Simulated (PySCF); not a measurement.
Run report: CH$_{6}$Ge$_{2}$O, geometry relaxation

CH$_{6}$Ge$_{2}$O, multiplicity 3, SMILES C[O][Ge][GeH3], computed with PBE0-D3(BJ)/def2-SVP geometry optimisation, gas phase (PySCF 2.14.0).

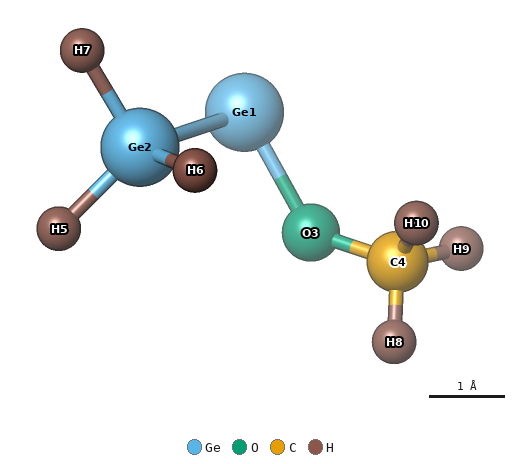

Fig. 1: The starting structure (ball-and-stick view, seen at a tilt; atoms are numbered from 1 in the order of the input). Sticks mark near contacts. Bond lengths as drawn: C–H 1.08 to 1.14 Å, C–O 1.35 Å, Ge–Ge 2.49 Å, Ge–H 1.54 Å and Ge–O 1.85 Å.

Input file
```
{"job": {"xc": "PBE0", "basis": "def2-SVP", "d3": "d3bj", "grid": 2, "kind": "geom", "shake": 0.01}, "charge": 0, "multiplicity": 3}
Ge     0.247184     0.399366     1.707684
Ge     1.996406     0.400199    -0.059274
O     -0.910412    -0.684274     0.764147
C     -1.938509    -0.429345    -0.079492
H      2.788329    -0.879703    -0.398457
H      1.580817     0.904110    -1.452176
H      3.069771     1.394052     0.415960
H     -2.064972    -1.281456    -0.754072
H     -2.897458    -0.320237     0.521054
H     -1.829603     0.471706    -0.663898
```

The first line tells a small driver script what to run in PySCF; the rest is the geometry in Å.

Hardware: 1 CPU thread, shared host.

Launch command:
```bash
OMP_NUM_THREADS=1 python <driver script> task.json out
```

The program's output
```
step   0  E = -4269.61310358  max force = 0.036353
step   1  E = -4269.62239194  max force = 0.005013
step   2  E = -4269.62300671  max force = 0.002475
step   3  E = -4269.62323106  max force = 0.000956
step   4  E = -4269.62327310  max force = 0.000757
step   5  E = -4269.62332283  max force = 0.000445
step   6  E = -4269.62333077  max force = 0.000366
optimisation converged
```

Trajectory as extended XYZ (Å, eV, eV/Å), 7 frames, from step=0 to step=6
```
10
Properties=species:S:1:pos:R:3:forces:R:3 step=0 energy=-116182.09032
Ge    0.2472    0.3994    1.7077   -0.5144  -0.4286  -0.7436
Ge    1.9964    0.4002   -0.0593    0.7915   0.2108  -0.3159
O    -0.9104   -0.6843    0.7641    1.7370  -0.1549   1.1810
C    -1.9385   -0.4294   -0.0795   -1.8693  -0.0129   0.7680
H     2.7883   -0.8797   -0.3985   -0.2320  -0.3079   0.3103
H     1.5808    0.9041   -1.4522   -0.4789   0.1025   0.0100
H     3.0698    1.3941    0.4160   -0.0023   0.1410   0.2276
H    -2.0650   -1.2815   -0.7541   -0.1274  -0.2377  -0.2418
H    -2.8975   -0.3202    0.5211    0.5155  -0.1202  -0.6506
H    -1.8296    0.4717   -0.6639    0.1804   0.8079  -0.5451
10
Properties=species:S:1:pos:R:3:forces:R:3 step=1 energy=-116182.34307
Ge    0.2470    0.3378    1.5466    0.0727   0.0539  -0.1379
Ge    2.1066    0.4441   -0.0901    0.2578   0.0863  -0.0851
O    -0.9039   -0.7758    0.7378    0.0487  -0.2252   0.0621
C    -1.9996   -0.4353   -0.0520   -0.0168   0.0327  -0.0144
H     2.8399   -0.9018   -0.2763   -0.1022  -0.0405   0.0860
H     1.5836    0.8958   -1.4708   -0.1009  -0.0002   0.0469
H     3.1134    1.4840    0.4340   -0.0280   0.0257   0.0494
H    -2.1917   -1.2614   -0.7559   -0.0079  -0.0006  -0.0380
H    -2.9045   -0.3054    0.5595   -0.1710   0.0166   0.0787
H    -1.8491    0.4925   -0.6311    0.0477   0.0513  -0.0476
10
Properties=species:S:1:pos:R:3:forces:R:3 step=2 energy=-116182.35980
Ge    0.2535    0.3386    1.4923   -0.0167  -0.0136  -0.1009
Ge    2.1487    0.4540   -0.0957    0.1273   0.0646  -0.0434
O    -0.8992   -0.7922    0.6980    0.0152  -0.1144   0.0849
C    -2.0265   -0.4390   -0.0455   -0.0438   0.0919   0.0076
H     2.8638   -0.9059   -0.2299   -0.0409  -0.0109   0.0433
H     1.6194    0.8766   -1.4826   -0.0268   0.0054   0.0273
H     3.1306    1.5110    0.4442   -0.0343  -0.0157   0.0058
H    -2.2314   -1.2411   -0.7744    0.0001  -0.0012  -0.0030
H    -2.9224   -0.3365    0.5954    0.0306  -0.0079  -0.0111
H    -1.8948    0.5089   -0.6001   -0.0106   0.0017  -0.0103
10
Properties=species:S:1:pos:R:3:forces:R:3 step=3 energy=-116182.36590
Ge    0.2540    0.3304    1.4358   -0.0080  -0.0126  -0.0305
Ge    2.1860    0.4634   -0.1044   -0.0252   0.0040   0.0035
O    -0.9022   -0.8146    0.6656    0.0076  -0.0202   0.0492
C    -2.0502   -0.4407   -0.0390   -0.0297   0.0339  -0.0164
H     2.8902   -0.9042   -0.1886    0.0119   0.0021  -0.0028
H     1.6651    0.8668   -1.4984    0.0231   0.0065  -0.0073
H     3.1368    1.5326    0.4577    0.0030  -0.0003  -0.0013
H    -2.2789   -1.2265   -0.7789    0.0031   0.0019   0.0035
H    -2.9257   -0.3512    0.6303    0.0134   0.0013  -0.0095
H    -1.9336    0.5184   -0.5787    0.0009  -0.0165   0.0116
10
Properties=species:S:1:pos:R:3:forces:R:3 step=4 energy=-116182.36704
Ge    0.2529    0.3237    1.4234    0.0047  -0.0095  -0.0252
Ge    2.1921    0.4655   -0.1093   -0.0344  -0.0027   0.0164
O    -0.9101   -0.8241    0.6685    0.0009  -0.0034   0.0389
C    -2.0571   -0.4424   -0.0352   -0.0139   0.0159  -0.0175
H     2.9011   -0.9000   -0.1885    0.0114   0.0020  -0.0101
H     1.6841    0.8737   -1.5064    0.0196   0.0021  -0.0099
H     3.1352    1.5352    0.4644    0.0029   0.0020   0.0015
H    -2.2958   -1.2297   -0.7702    0.0023  -0.0004   0.0041
H    -2.9297   -0.3393    0.6356    0.0090   0.0001  -0.0027
H    -1.9312    0.5119   -0.5807   -0.0026  -0.0061   0.0043
10
Properties=species:S:1:pos:R:3:forces:R:3 step=5 energy=-116182.36840
Ge    0.2529    0.3121    1.4051    0.0155  -0.0010  -0.0153
Ge    2.1982    0.4680   -0.1192   -0.0133  -0.0031   0.0225
O    -0.9280   -0.8383    0.6849   -0.0065   0.0229   0.0043
C    -2.0676   -0.4456   -0.0278    0.0039  -0.0182   0.0013
H     2.9178   -0.8919   -0.2037    0.0014   0.0000  -0.0130
H     1.7185    0.8956   -1.5208    0.0032  -0.0053  -0.0059
H     3.1306    1.5334    0.4807   -0.0037   0.0008   0.0043
H    -2.3250   -1.2446   -0.7433    0.0002  -0.0013   0.0024
H    -2.9359   -0.3061    0.6413   -0.0011   0.0005   0.0021
H    -1.9198    0.4917   -0.5956    0.0004   0.0047  -0.0027
10
Properties=species:S:1:pos:R:3:forces:R:3 step=6 energy=-116182.36861
Ge    0.2545    0.3134    1.4002    0.0070   0.0008  -0.0083
Ge    2.1993    0.4683   -0.1222    0.0001  -0.0021   0.0113
O    -0.9320   -0.8375    0.6914   -0.0057   0.0188  -0.0025
C    -2.0703   -0.4469   -0.0249    0.0086  -0.0162   0.0052
H     2.9188   -0.8913   -0.2144   -0.0018  -0.0008  -0.0074
H     1.7274    0.9043   -1.5240   -0.0013  -0.0039  -0.0028
H     3.1312    1.5291    0.4867   -0.0030   0.0004   0.0033
H    -2.3311   -1.2520   -0.7323   -0.0006  -0.0010   0.0011
H    -2.9376   -0.2972    0.6431   -0.0028   0.0007   0.0030
H    -1.9187    0.4841   -0.6019   -0.0004   0.0033  -0.0029
```

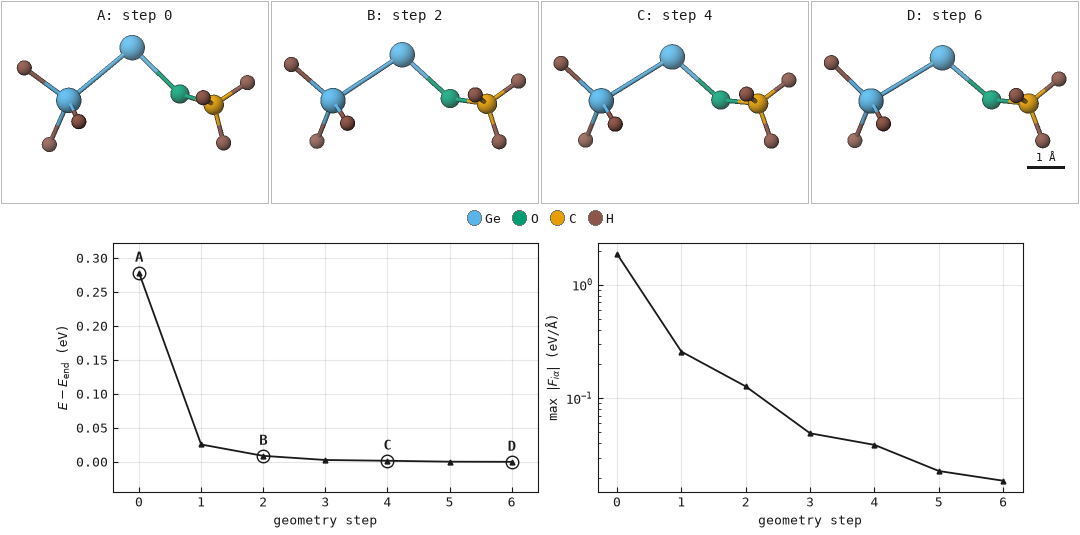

Fig. 2: Frames of the relaxation (ball-and-stick view, seen at a tilt) above the curves, on which the letters mark them (steps are counted from 0).

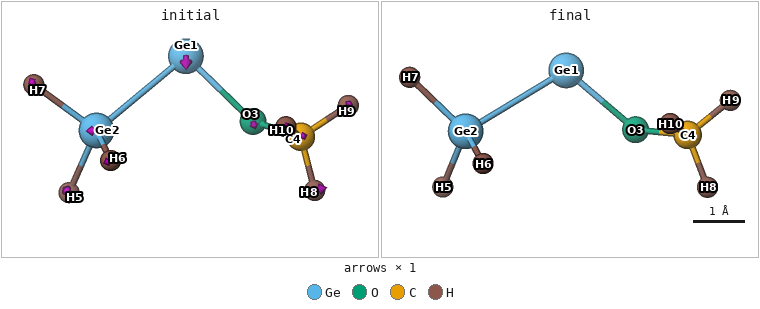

Fig. 3: Before (left) and after (right) the relaxation, at one scale (ball-and-stick view, seen at a tilt). The pink arrows give the displacements, at true length. Ge1 moves most after the best rigid fit: 0.32 Å. By element the largest moves are Ge 0.32 Å, H 0.27 Å, O 0.18 Å, C 0.14 Å. Distances before and after: Ge1–O3 1.845 → 1.799 Å, O3–C4 1.354 → 1.400 Å, C4–H9 1.137 → 1.105 Å, C4–H10 1.079 → 1.106 Å. Among the angles that change: Ge2–Ge1–O3 94.5° → 108.4°, Ge1–Ge2–H5 121.1° → 110.4°, Ge1–O3–C4 133.2° → 124.0°. The energy falls by 0.278 eV in 6 geometry steps. The largest force component goes from 1.9 to 0.019 eV/Å. (Atoms are counted from 1 in the order of the input.)

Summary

- outcome: converged
- total energy: −4269.623331 hartree
- ⟨S²⟩: 2.004
- dipole moment: 1.21 D
- point group: C1
- wall time: 56 s
- peak memory: 0.59 GiB

Hardware: one thread of AMD EPYC 9R45. The machine was shared with other jobs.
